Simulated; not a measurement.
# Na on the W(100) surface

Na atoms on one face of a W(100) slab of five planes, one for every nine atoms of the outermost plane. The atoms were relaxed with PBE. Deeper planes are drawn paler.

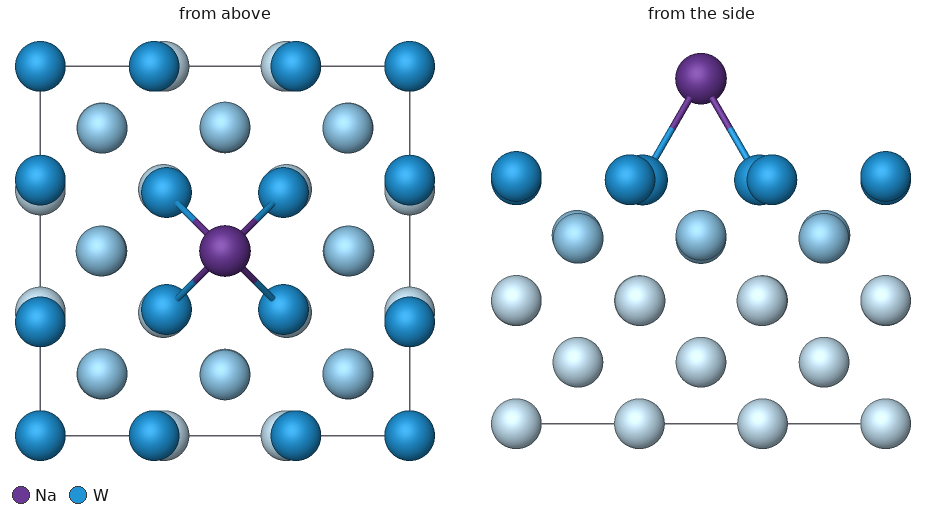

Each Na sits in a hollow between four atoms, 2.59 Å above the outermost plane of W, with Na–W distances of 3.36 Å. Whether another site would be lower in energy isn't told by this run.

Cost of the run (relaxation of atoms, PBE, NaW45, 46 atoms, k-mesh 4×4×1, cutoff 420 eV): 57 min of wall time on 4 threads of Arm Neoverse V2, shared host.
